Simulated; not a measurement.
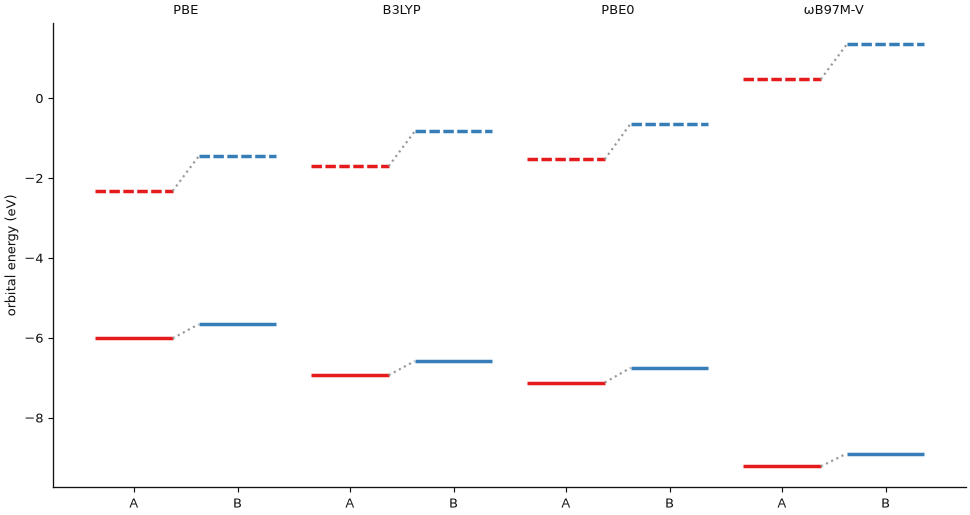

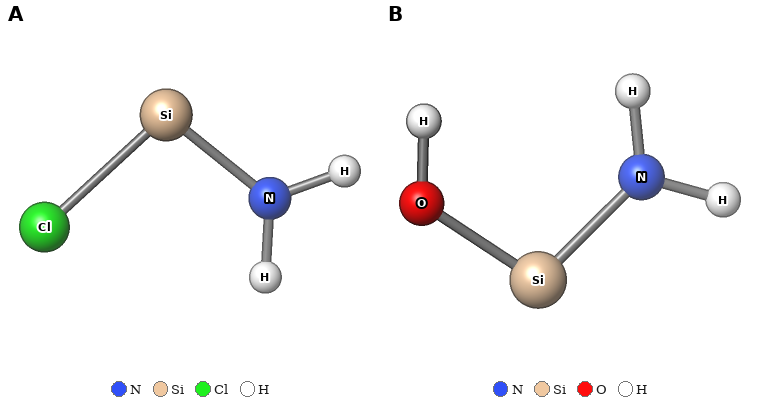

One change: A, SiNH₂Cl (SMILES N[Si]Cl), becomes B, SiNH₃O (SMILES N[Si]O). Cl on Si is replaced by OH. HOMO (solid) and LUMO (dashed) computed in def2-TZVPP at PBE0-D4/def2-TZVP geometries, both minima by their frequencies, gas phase. Empty levels above zero depend strongly on the basis.

**What does the change do to HOMO and LUMO?**

PBE: the HOMO rises by 0.35 eV, the LUMO rises by 0.87 eV, and the separation goes from 3.69 to 4.20 eV. B3LYP: the HOMO rises by 0.35 eV, the LUMO rises by 0.87 eV, and the separation goes from 5.23 to 5.75 eV. PBE0: the HOMO rises by 0.37 eV, the LUMO rises by 0.90 eV, and the separation goes from 5.59 to 6.11 eV. ωB97M-V: the HOMO rises by 0.32 eV, the LUMO rises by 0.87 eV, and the separation goes from 9.69 to 10.24 eV.

**Do the functionals agree on the effect?**

They agree on the direction for both levels; the HOMO shift lies between 0.32 and 0.37 eV and the LUMO shift between 0.87 and 0.90 eV, while the separations themselves differ by up to 6.0 eV between functionals.
